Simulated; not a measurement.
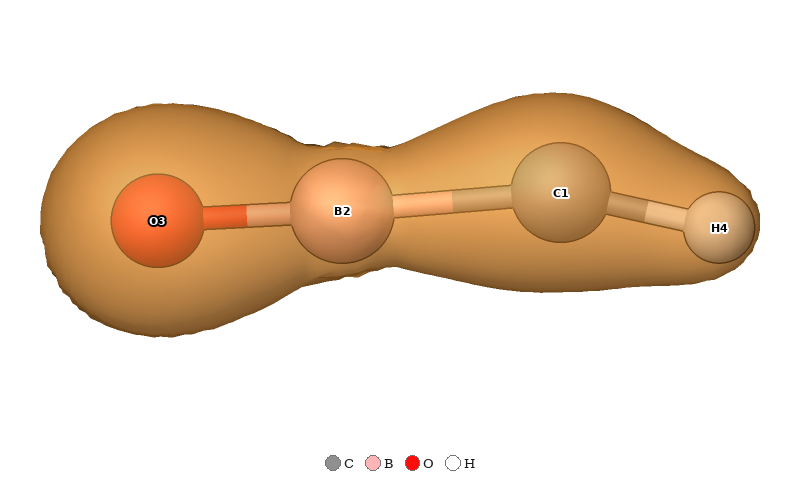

The picture shows: CHBO (SMILES [CH+]=[B-]=O) (triplet). Isosurface of the total electron density at 0.8 e/Å³ (orange), seen across its widest extent.

Geometry: r2SCAN-D4/def2-TZVP.

The calculation used an electronic-structure code, isolated molecule in a Gaussian basis; Kohn-Sham density functional theory, functional PBE0.

Which contacts does the surface bridge?

Answer. At this value the surface is in one piece. It bridges the shortest B–O (1.22 Å), C–B (1.45 Å) and C–H (1.07 Å) contacts, where the density stays above the isovalue. On the grid the lowest density along these lines, outside the cores, is 2.4 e/Å³ (B–O, 1.22 Å), 1.4 e/Å³ (C–B, 1.45 Å) and 1.9 e/Å³ (C–H, 1.07 Å).

Cost: the run behind this (4 atoms in its input) took 1.7 s of wall time on one thread of Intel Xeon 6975P-C (Granite Rapids). The host was shared, and the program was a development build.
